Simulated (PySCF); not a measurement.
# C5H7FO3: magnetic properties

Aim: compute the magnetic properties of C5H7FO3 (`CC[C@@H]1OC(=O)O[C@H]1F`).

Computed with PySCF 2.14.0 and routines of our own; the level stands in each step. Atoms count from 0.

### 1 The system as given

16 atoms, charge 0, multiplicity 1; geometry from: GFN2-xTB.

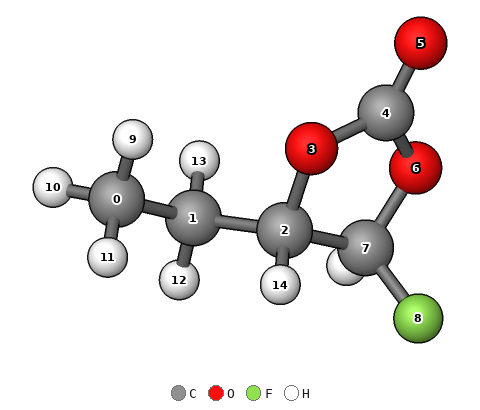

The starting geometry (carbon grey, oxygen red, fluorine green, hydrogen white).

### 2 Magnetic properties: GIAO CAM-B3LYP/pcSseg-1

What the job is given:

```
{"job": {"kind": "mag", "xc": "CAM-B3LYP", "basis": "pcSseg-1", "isotopologues": 0}, "charge": 0, "multiplicity": 1}
C     -2.061557     0.695610     0.507020
C     -1.062034    -0.152322    -0.269706
C      0.240065    -0.318444     0.511581
O      0.895731     0.930364     0.678923
C      2.040000     0.966608    -0.006941
O      2.759565     1.897447    -0.096636
O      2.256561    -0.233010    -0.627578
C      1.304030    -1.150608    -0.234694
F      1.871153    -2.065967     0.612752
H     -1.627938     1.664953     0.735811
H     -2.962829     0.844955    -0.080526
H     -2.331998     0.207119     1.439565
H     -1.474183    -1.144302    -0.461716
H     -0.838868     0.323170    -1.227286
H      0.051577    -0.740899     1.504344
H      0.933125    -1.715730    -1.097268
```

Method: GIAO CAM-B3LYP/pcSseg-1 magnetisability, rotational g tensor and spin-rotation constants, non-relativistic, gas phase.

Command:

```console
> OMP_NUM_THREADS=1 python excited_run.py task.json out
```

One launch serves the whole session: the jobs run in the order shown.

The log of the run:

```text
coarse grid: 14120 points
cycle   1  E = -519.6546230595  dE =  1.967e+00  |g| = 1.239e+00  |ddm| = 3.502e+00
cycle   2  E = -519.3873931365  dE =  2.672e-01  |g| = 1.809e+00  |ddm| = 1.697e+00
cycle   3  E = -519.9242132969  dE = -5.368e-01  |g| = 2.197e-01  |ddm| = 1.060e+00
cycle   4  E = -519.9313364073  dE = -7.123e-03  |g| = 8.756e-02  |ddm| = 1.552e-01
cycle   5  E = -519.9325676073  dE = -1.231e-03  |g| = 9.911e-03  |ddm| = 4.423e-02
cycle   6  E = -519.9325854021  dE = -1.779e-05  |g| = 5.294e-03  |ddm| = 1.089e-02
cycle   7  E = -519.9325909892  dE = -5.587e-06  |g| = 1.291e-03  |ddm| = 3.798e-03
final grid: 138872 points
cycle   8  E = -520.0409567996  dE = -3.988e-05  |g| = 6.119e-03  |ddm| = 1.659e-02
cycle   9  E = -520.0409546213  dE =  2.178e-06  |g| = 7.396e-03  |ddm| = 8.449e-03
cycle  10  E = -520.0409634582  dE = -8.837e-06  |g| = 6.700e-04  |ddm| = 4.264e-03
cycle  11  E = -520.0409635290  dE = -7.088e-08  |g| = 2.944e-04  |ddm| = 5.568e-04
cycle  12  E = -520.0409635433  dE = -1.430e-08  |g| = 1.017e-04  |ddm| = 2.200e-04
cycle  13  E = -520.0409635452  dE = -1.866e-09  |g| = 2.036e-05  |ddm| = 6.538e-05
cycle  14  E = -520.0409635453  dE = -8.106e-11  |g| = 9.191e-06  |ddm| = 2.080e-05
converged SCF energy = -520.0409635453

Magnetisability tensor (1e-30 J/T^2)
    -1206.34       24.45      -47.77
       24.45    -1217.35       40.46
      -47.77       40.46    -1238.29
isotropic -1220.66   principal values   -1299.70  -1190.94  -1171.34
isotropic susceptibility -73.510 1e-6 cm^3/mol

Inertial axes            a          b          c
rot. const./GHz      2.2186     1.4357     0.9772
chi total           -72.176    -73.466    -74.887
chi diamagnetic    -604.090   -944.914  -1294.842
chi paramagnetic    531.914    871.448   1219.955
quadrupole/D A       -0.312     -6.252      6.564
g nuclear            0.5283     0.5741     0.5480
g electronic        -0.5544    -0.5878    -0.5601
g total             -0.0261    -0.0137    -0.0121

Spin-rotation constants (kHz, H = +C I.J)
atom  isotope        aa         bb         cc
  8    19F        1.663      1.400      1.060
  9     1H       -0.204     -0.004     -0.099
 10     1H       -0.061     -0.159     -0.064
 11     1H       -0.207     -0.126     -0.027
 12     1H       -0.199     -0.007     -0.108
 13     1H       -0.223     -0.128     -0.016
 14     1H       -0.195     -0.136      0.022
 15     1H       -0.200     -0.085      0.015
  0    13C*       0.300      0.202      0.125
  1    13C*       0.371      0.231      0.162
  2    13C*       0.601      0.316      0.257
  3    17O*      -0.303     -0.384     -0.139
  4    13C*       0.809      0.462      0.375
  5    17O*      -0.807     -0.553     -0.169
  6    17O*      -0.546     -0.294     -0.188
  7    13C*       0.629      0.436      0.278
* in the singly substituted isotopologue
```

Run time: 80 s. Hardware: 1 thread of Arm Neoverse N1, shared host; peak memory 1 GiB.

From this job:

| quantity | value |
| --- | --- |
| magnetisability | -1221·10⁻³⁰ J/T² |
| molar susceptibility | -73.5·10⁻⁶ cm³/mol |
| rotational g (a, b, c) | -0.0261, -0.0137, -0.0121 |

### 3 Magnetic properties: GIAO LC-wPBE/def2-SVP

The job, as its differences from that of step 2:

```diff
@@ -1,2 +1,2 @@
-{"job": {"kind": "mag", "xc": "CAM-B3LYP", "basis": "pcSseg-1", "isotopologues": 0}, "charge": 0, "multiplicity": 1}
+{"job": {"kind": "mag", "xc": "LC-wPBE", "basis": "def2-SVP", "scf": {"aux": "def2-universal-jkfit"}}, "charge": 0, "multiplicity": 1}
 C     -2.061557     0.695610     0.507020
```

Method: GIAO LC-wPBE/def2-SVP magnetisability, rotational g tensor and spin-rotation constants, non-relativistic, gas phase.

The log of the run:

```text
final grid: 138872 points
cycle   1  E = -519.2815198997  dE =  2.147e+00  |g| = 1.260e+00  |ddm| = 4.204e+00
cycle   2  E = -519.2028350576  dE =  7.868e-02  |g| = 1.515e+00  |ddm| = 2.203e+00
cycle   3  E = -519.5907454956  dE = -3.879e-01  |g| = 1.546e-01  |ddm| = 1.223e+00
cycle   4  E = -519.5944341951  dE = -3.689e-03  |g| = 7.315e-02  |ddm| = 1.483e-01
cycle   5  E = -519.5954276946  dE = -9.935e-04  |g| = 8.980e-03  |ddm| = 5.549e-02
cycle   6  E = -519.5954533287  dE = -2.563e-05  |g| = 3.721e-03  |ddm| = 1.684e-02
cycle   7  E = -519.5954569751  dE = -3.646e-06  |g| = 1.463e-03  |ddm| = 5.046e-03
cycle   8  E = -519.5954573504  dE = -3.753e-07  |g| = 5.718e-04  |ddm| = 2.501e-03
cycle   9  E = -519.5954574516  dE = -1.011e-07  |g| = 1.459e-04  |ddm| = 9.012e-04
cycle  10  E = -519.5954574600  dE = -8.437e-09  |g| = 6.189e-05  |ddm| = 2.876e-04
cycle  11  E = -519.5954574610  dE = -1.006e-09  |g| = 1.864e-05  |ddm| = 9.210e-05
cycle  12  E = -519.5954574611  dE = -9.311e-11  |g| = 6.719e-06  |ddm| = 3.061e-05
converged SCF energy = -519.5954574611

Magnetisability tensor (1e-30 J/T^2)
    -1209.57       27.31      -52.03
       27.31    -1221.17       41.52
      -52.03       41.52    -1245.96
isotropic -1225.56   principal values   -1310.50  -1193.67  -1172.52
isotropic susceptibility -73.805 1e-6 cm^3/mol

Inertial axes            a          b          c
rot. const./GHz      2.2186     1.4357     0.9772
chi total           -72.332    -73.696    -75.388
chi diamagnetic    -601.681   -942.762  -1292.287
chi paramagnetic    529.349    869.066   1216.900
quadrupole/D A       -0.376     -5.879      6.254
g nuclear            0.5283     0.5741     0.5480
g electronic        -0.5517    -0.5862    -0.5587
g total             -0.0234    -0.0120    -0.0107

Spin-rotation constants (kHz, H = +C I.J)
atom  isotope        aa         bb         cc
  8    19F        1.165      1.171      0.917
  9     1H       -0.208     -0.008     -0.100
 10     1H       -0.066     -0.161     -0.066
 11     1H       -0.210     -0.128     -0.029
 12     1H       -0.201     -0.011     -0.109
 13     1H       -0.226     -0.128     -0.018
 14     1H       -0.199     -0.135      0.020
 15     1H       -0.206     -0.086      0.013
  0    13C*       0.242      0.163      0.100
  1    13C*       0.301      0.185      0.133
  2    13C*       0.519      0.262      0.227
  3    17O*      -0.248     -0.338     -0.114
  4    13C*       0.716      0.407      0.330
  5    17O*      -0.734     -0.509     -0.140
  6    17O*      -0.472     -0.254     -0.160
  7    13C*       0.552      0.383      0.246
* in the singly substituted isotopologue
```

Wall time 71 s (1 thread of Arm Neoverse N1, shared host); peak memory 0.81 GiB.

Key values:

| quantity | value |
| --- | --- |
| magnetisability | -1226·10⁻³⁰ J/T² |
| molar susceptibility | -73.8·10⁻⁶ cm³/mol |
| rotational g (a, b, c) | -0.0234, -0.0120, -0.0107 |

### 4 Magnetic properties: common gauge origin BHandHLYP/pcSseg-1

The job, as its differences from that of step 3:

```diff
@@ -1,2 +1,2 @@
-{"job": {"kind": "mag", "xc": "LC-wPBE", "basis": "def2-SVP", "scf": {"aux": "def2-universal-jkfit"}}, "charge": 0, "multiplicity": 1}
+{"job": {"kind": "mag", "xc": "BHandHLYP", "basis": "pcSseg-1", "gauge": [0, 5, 0], "scf": {"max_cycle": 80}}, "charge": 0, "multiplicity": 1}
 C     -2.061557     0.695610     0.507020
```

Method: common gauge origin BHandHLYP/pcSseg-1 magnetisability, rotational g tensor and spin-rotation constants, non-relativistic, gas phase.

The log of the run:

```text
final grid: 138872 points
cycle   1  E = -519.7119942307  dE =  1.989e+00  |g| = 1.150e+00  |ddm| = 3.498e+00
cycle   2  E = -519.5701236225  dE =  1.419e-01  |g| = 1.507e+00  |ddm| = 1.494e+00
cycle   3  E = -519.9518615341  dE = -3.817e-01  |g| = 1.780e-01  |ddm| = 9.197e-01
cycle   4  E = -519.9565709772  dE = -4.709e-03  |g| = 8.016e-02  |ddm| = 1.365e-01
cycle   5  E = -519.9576521721  dE = -1.081e-03  |g| = 7.483e-03  |ddm| = 4.266e-02
cycle   6  E = -519.9576643740  dE = -1.220e-05  |g| = 4.030e-03  |ddm| = 9.050e-03
cycle   7  E = -519.9576678112  dE = -3.437e-06  |g| = 1.140e-03  |ddm| = 3.206e-03
cycle   8  E = -519.9576681461  dE = -3.350e-07  |g| = 5.440e-04  |ddm| = 1.343e-03
cycle   9  E = -519.9576682126  dE = -6.643e-08  |g| = 1.277e-04  |ddm| = 5.147e-04
cycle  10  E = -519.9576682171  dE = -4.536e-09  |g| = 4.158e-05  |ddm| = 1.438e-04
cycle  11  E = -519.9576682175  dE = -3.935e-10  |g| = 1.213e-05  |ddm| = 4.806e-05
converged SCF energy = -519.9576682175

Magnetisability tensor (1e-30 J/T^2)
   -27922.93     -379.02     -260.43
     -379.02    -4099.14      -54.20
     -260.43      -54.20   -29536.56
isotropic -20519.54   principal values  -29578.05 -27887.56  -4093.02
isotropic susceptibility -1235.716 1e-6 cm^3/mol

Inertial axes            a          b          c
rot. const./GHz      2.2186     1.4357     0.9772
chi total         -1677.824   -250.660  -1778.663
chi diamagnetic    -604.028   -944.722  -1294.961
chi paramagnetic  -1073.796    694.062   -483.702
quadrupole/D A       -0.341     -6.502      6.843
g nuclear            0.5283     0.5741     0.5480
g electronic         1.1192    -0.4681     0.2221
g total              1.6475     0.1060     0.7700

Spin-rotation constants (kHz, H = +C I.J)
atom  isotope        aa         bb         cc
  8    19F        2.755      1.261      1.223
  9     1H       -1.416     -0.176     -0.700
 10     1H       -0.380      0.117     -0.002
 11     1H        0.030     -0.053      0.179
 12     1H        0.939     -0.024      0.349
 13     1H       -0.680     -0.262     -0.372
 14     1H        0.351     -0.333      0.133
 15     1H        0.839     -0.216      0.338
  0    13C*       0.186      0.192      0.084
  1    13C*       0.396      0.169      0.137
  2    13C*       0.619      0.203      0.214
  3    17O*      -0.301     -0.330     -0.026
  4    13C*       0.522      0.370      0.212
  5    17O*      -0.574     -0.557     -0.093
  6    17O*      -0.497     -0.234     -0.213
  7    13C*       0.707      0.328      0.243
* in the singly substituted isotopologue
```

It took 32 s on 1 thread of Arm Neoverse N1, shared host; peak memory 0.81 GiB.

It converged, yet the result is unsound: a common gauge origin replaces GIAOs, so the magnetic properties depend on where the origin lies.

### 5 Magnetic properties side by side

| level | ξ (10⁻³⁰ J/T²) | g(a) | g(b) | gap (eV) | functions | time |
| --- | --- | --- | --- | --- | --- | --- |
| GIAO CAM-B3LYP/pcSseg-1 | -1221 | -0.0261 | -0.0137 | 12.33 | 188 | 80 s |
| GIAO LC-wPBE/def2-SVP | -1226 | -0.0234 | -0.0120 | 15.09 | 161 | 71 s |

### 6 What came out

| quantity | value |
| --- | --- |
| magnetisability (step 2, GIAO CAM-B3LYP/pcSseg-1) | -1221·10⁻³⁰ J/T² |
| molar susceptibility (step 2, GIAO CAM-B3LYP/pcSseg-1) | -73.5·10⁻⁶ cm³/mol |
| rotational g (a, b, c) (step 2, GIAO CAM-B3LYP/pcSseg-1) | -0.0261, -0.0137, -0.0121 |
| magnetisability over the levels | -1226 to -1221·10⁻³⁰ J/T² |
| runs | 0 failed, 1 ended on unsound input |

In words: The magnetisability spreads by 0.4 % over 2 levels of like cost. Two levels can agree by chance, so this spread shows no convergence. Vibrational averaging and real surroundings are missing from these values.
